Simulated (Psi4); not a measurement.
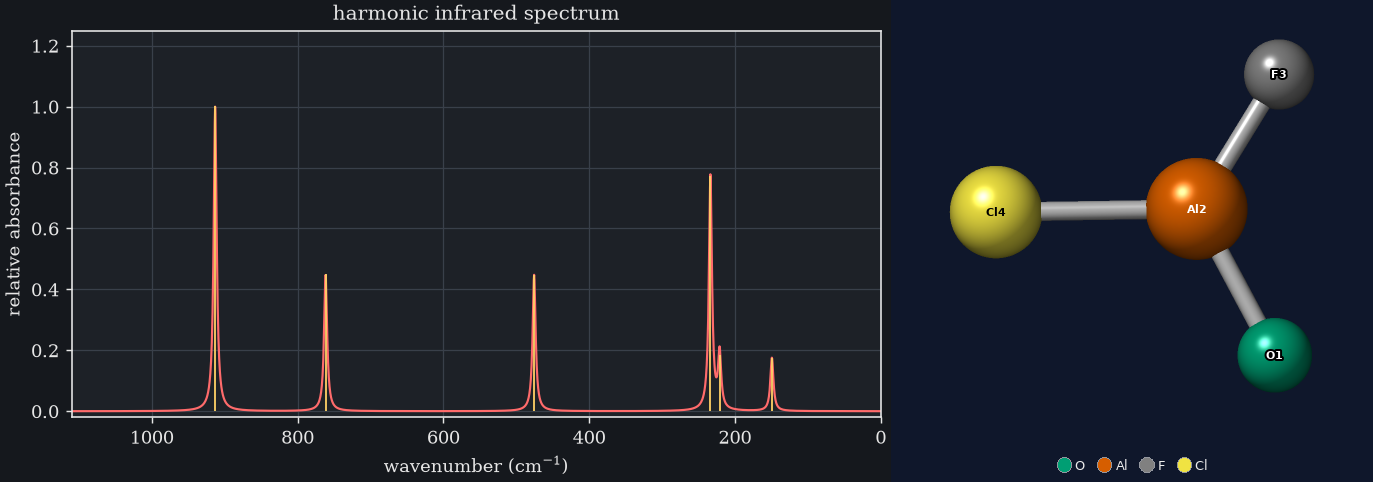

Infrared spectrum of AlOClF, SMILES [O][Al]([F])[Cl], doublet. Unscaled harmonic wavenumbers and double-harmonic intensities, BLYP/6-31G(d,p) (dispersion D4), Psi4, at a geometry relaxed at this level, isolated molecule. Lorentzian lines of 5 cm⁻¹ full width. Close modes add up in the curve.

Question: Which lines are the most intense?

Answer: 913.1 cm⁻¹ (83.9 km/mol), 233.6 cm⁻¹ (64.8 km/mol) and 761.6 cm⁻¹ (37.7 km/mol).

Question: List the modes.

Answer:
| cm⁻¹ | km/mol |
| --- | --- |
| 149.3 | 14.7 |
| 221.0 | 15.4 |
| 233.6 | 64.8 |
| 475.5 | 37.5 |
| 761.6 | 37.7 |
| 913.1 | 83.9 |

Caveats: double-zeta basis.

Timing: the Psi4 run behind this (4 atoms in its input) took 72 s of wall time on one thread of Intel Xeon 6975P-C (Granite Rapids). The host was shared with other jobs, which can slow a run.
